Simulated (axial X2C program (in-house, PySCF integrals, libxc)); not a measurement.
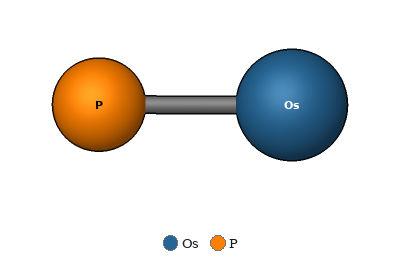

**Figure 1.** The molecule at the reference distance of 2.029 Å.

Run report: OsP⁺, relativistic diatomic calculation

System: OsP⁺. The reference is closed-shell OsP⁺; the roots are vertical excitation energies. The distance is the PBE0 minimum at charge 1.
Method: EOM-EE-CCSD, two-component X2C with atomic mean-field Coulomb and Gaunt terms, Os dyall-acv3z, P dyall-av3z (cores contracted) (axial X2C program (in-house, PySCF integrals, libxc)).

## Input
```
{"zs": [76, 15], "q": 1, "bas": ["dyall-acv3z", "dyall-av3z"], "r0": 2.18, "eom": "ee", "thr": -2.0, "nmax": 88}
```

The line is the task of a batch: nuclear charges, charge, bases, a first guess of the distance and further settings. This report covers the levels named above. The log is that of the reference distance 2.029 Å.

The run was one of a batch that the task file lists, launched with:
```bash
python <driver script> task.json out
```

## Log
```
two-component X2C + atomic mean field  HF
basis functions 249  fitting functions 1258  grid points 5075
iter        total energy     max residual
   1     -17591.277536452     1.07e+00
   2     -17591.323036514     1.92e-02
   3     -17591.325422588     9.13e-02
   4     -17591.327126699     3.00e-02
   5     -17591.327615642     2.20e-02
   6     -17591.328075076     1.85e-02
   7     -17591.328375223     2.51e-03
   8     -17591.328544232     4.63e-03
   9     -17591.328677722     6.60e-03
  10     -17591.328730995     3.11e-03
  11     -17591.328748537     5.10e-04
  12     -17591.328755517     1.20e-03
  13     -17591.328760979     1.10e-03
  14     -17591.328763635     3.12e-04
  15     -17591.328764231     5.65e-05
  16     -17591.328764333     7.47e-05
  17     -17591.328764362     2.43e-05
  18     -17591.328764371     7.26e-06
  19     -17591.328764372     6.77e-06
  20     -17591.328764372     1.61e-06
converged
one-electron -24692.68153348  Coulomb 7181.28176329  exact exchange -361.80230394  xc functional 0.00000000  nuclear repulsion 297.31987208  atomic mean-field constant -15.44656233
correlated 12  virtual 318  natural virtual 88  E(MP2) -0.415506461  MP2 remainder -0.061412891
iter   CCSD correlation   residual
   1     -0.319293679   2.97e-01
   2     -0.341958532   1.58e-01
   3     -0.352056522   7.52e-02
   4     -0.354746971   4.14e-02
   5     -0.356575517   2.57e-02
   6     -0.356969782   1.36e-02
   7     -0.357187498   8.52e-03
   8     -0.357389127   5.83e-03
   9     -0.357388870   4.24e-03
  10     -0.357524493   2.70e-03
  11     -0.357492883   1.47e-03
  12     -0.357521164   7.27e-04
  13     -0.357518541   3.78e-04
  14     -0.357518459   2.15e-04
  15     -0.357518907   1.26e-04
  16     -0.357517151   8.44e-05
  17     -0.357515581   5.79e-05
  18     -0.357514880   4.06e-05
  19     -0.357513247   2.98e-05
  20     -0.357513302   2.24e-05
  21     -0.357512582   1.67e-05
  22     -0.357512381   1.10e-05
  23     -0.357512404   6.26e-06
  24     -0.357512298   3.62e-06
  25     -0.357512297   2.39e-06
(T) -0.02601587350183453  T1 0.0776  D1 0.1246  max T2 0.140
EOM-EE-CCSD roots
2*Omega      energy/Eh   energy/eV  one-particle weight
    0       0.04735647      1.2886      0.904
    0       0.04975625      1.3539      0.900
    0       0.09791837      2.6645      0.909
    0       0.11443216      3.1139      0.039  not converged
    0       0.12028211      3.2730      0.888
    2       0.01414190      0.3848      0.968
    2       0.05136526      1.3977      0.892
    2       0.07179183      1.9536      0.887
    2       0.09449619      2.5714      0.835
    4       0.01440748      0.3920      0.893
    4       0.06243346      1.6989      0.882
    4       0.09843596      2.6786      0.918
    6      -0.00466858     -0.1270      0.954
```

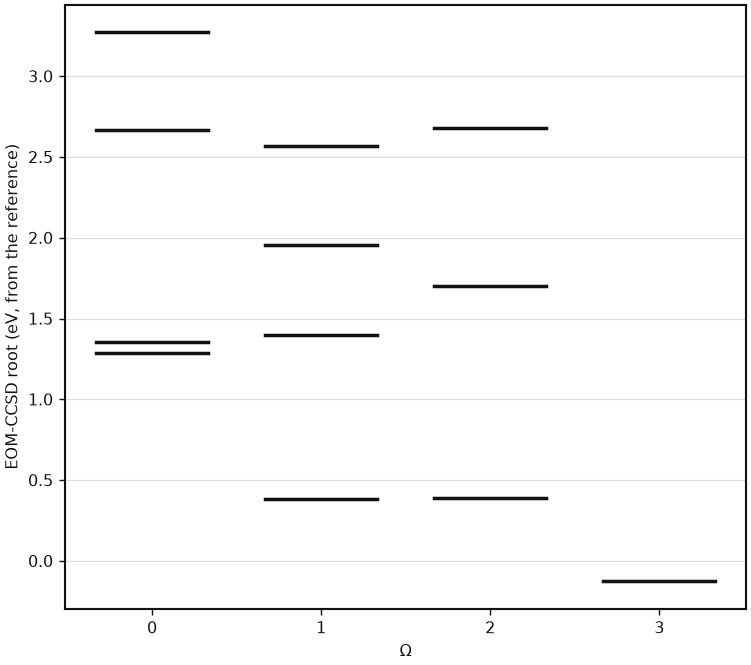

**Figure 2.** EOM-CCSD roots by Ω at 2.03 Å. The lowest has Ω = 3 and lies at −0.127 eV, with one-particle weight 0.95.

## Key numbers

- outcome: converged
- HF energy of the reference OsP⁺: −17591.32876 hartree
- MP2 energy of the reference OsP⁺: −17591.74427 hartree
- CCSD energy of the reference OsP⁺ (with the MP2 share of the virtual spinors left out of the coupled-cluster step): −17591.74769 hartree
- CCSD(T) energy of the reference OsP⁺: −17591.77371 hartree
- T1 diagnostic (spinor form; for a closed shell √2 times the usual value): 0.078
- hardware: 1 thread of Arm Neoverse V1, 24 GiB of memory available, shared host
- wall time: 57 s
- peak memory: 0.8 GiB

## Notes

Limits: some roots did not converge.
